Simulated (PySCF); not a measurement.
```xyz
15
charge 1, multiplicity 1
C    -1.9118   -0.5601    0.5936
C    -0.5173   -0.6068    0.3390
C     0.2274   -0.0121   -0.6538
C     1.5386   -0.2569   -0.5588
Cl    2.8298    0.4632   -1.4518
C     1.8913   -0.9988    0.6487
C     0.4447   -1.3560    1.2294
H    -2.0409   -0.3549    1.7111
H    -2.7021    0.0149    0.0649
H    -2.2280   -1.5817    0.4482
H    -0.0964    0.6002   -1.5089
H     2.2102   -2.0076    0.3580
H     2.5715   -0.4736    1.4527
H     0.5571   -1.0010    2.3371
H     0.2651   -2.4246    1.4686
```

Geometry: a frame of a GFN2-xTB molecular-dynamics simulation, not a minimum.

Describe the molecule in this file.

The species is C₆H₈Cl⁺. SMILES: `C[C+]1C=C(Cl)CC1`. Independent rings (smallest set): 1 of 5 members. Among its groups: alkene, C–Cl bond. Coordination, clear cases only: 3 C trigonal planar; 1 C tetrahedral.

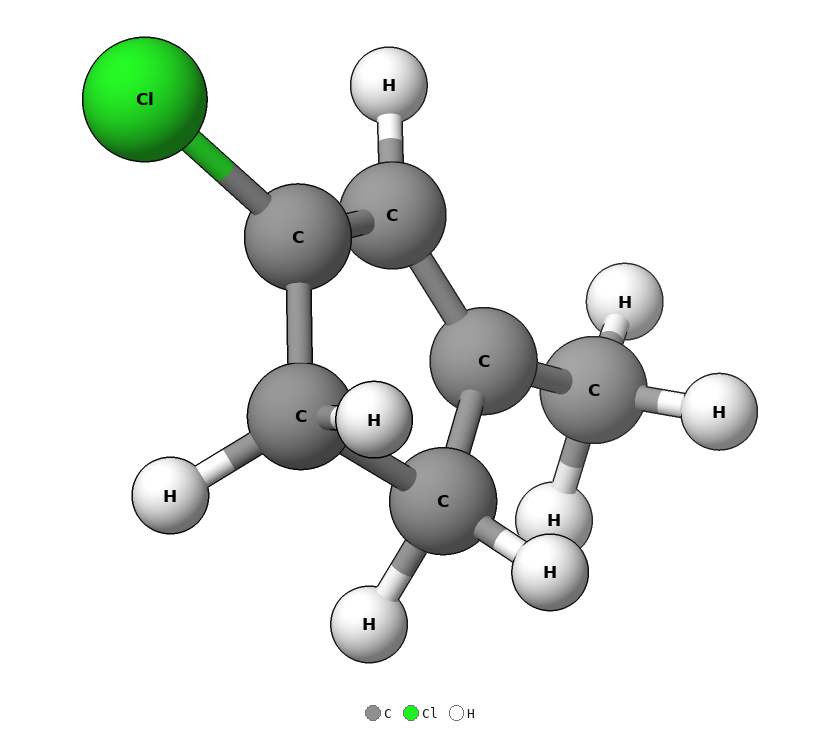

Time and hardware: the PBE0/pcSseg-1 NMR shielding run behind this (15 atoms in its input) took 62 s of wall time on one thread (processor not recorded).
